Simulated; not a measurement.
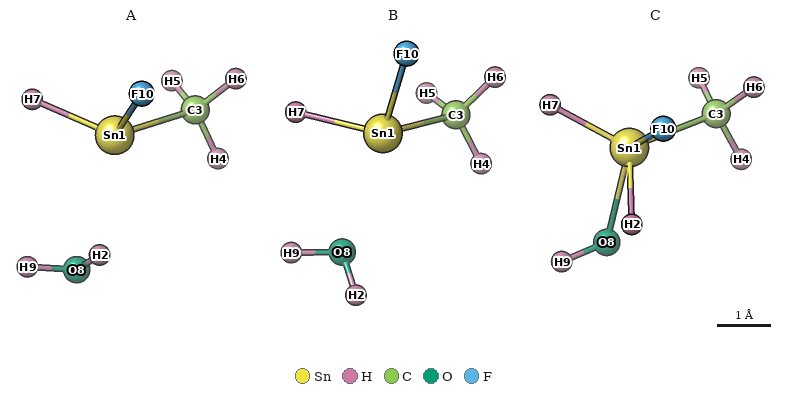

3 geometries from one relaxation of CH6FOSn (multiplicity 2), in shuffled order. A ball-and-stick model, seen from a free direction.

The run was meant to prepare an end point of a later path (reaction) calculation, from a guessed geometry; whether the relaxed structure still is that end point isn't judged here.

Theory: UKS PBE-D4/def2-mTZVP. Settings: collinear spin; force threshold 0.03 eV/Å; at most 50 steps.

Put them in the order of the run, from the start to the converged end.

Answer. C, A, B. They are steps 0, 10, 21, at +38.7 kcal/mol, +6.80 kcal/mol relative to the last. The largest move after the best rigid fit is that of H2, 1.96 Å. Largest moves by element: H 1.96 Å, F 1.44 Å, Sn 0.76 Å, O 0.26 Å, C 0.17 Å. Near-neighbour distances that change, for instance: Sn1–H2 1.770 → 3.310 Å, H2–O8 2.112 → 0.976 Å, Sn1–O8 2.139 → 2.835 Å, Sn1–C3 2.131 → 2.187 Å. New bonds form, among them: H2–O8 (2.11 → 0.98 Å). Bonds break, among them: Sn1–H2 (1.77 → 3.31 Å), Sn1–O8 (2.14 → 2.83 Å). Bond angles that change, for instance: C3–Sn1–H7 122.8° → 112.8°, Sn1–C3–H5 110.6° → 108.4°. Among other motions, groups turn about Sn1–C3 by about 20°. The energy falls by 38.7 kcal/mol in 21 geometry steps. Largest force component: 0.86 eV/Å at the start, 0.0082 eV/Å at the end.

Run time: the PBE-D4/def2-mTZVP relaxation behind this (10 atoms in its input) took 43 s of wall time on 4 threads of Arm Neoverse V2, with a peak memory of 0.2 GiB. The command was `dft run input.yaml --threads 4 --pin off --max-ram 5120MiB --backend cpu --events-out ev --progress --plain --runs-dir out`. The host was shared, so the time is rough. The program was a development build.
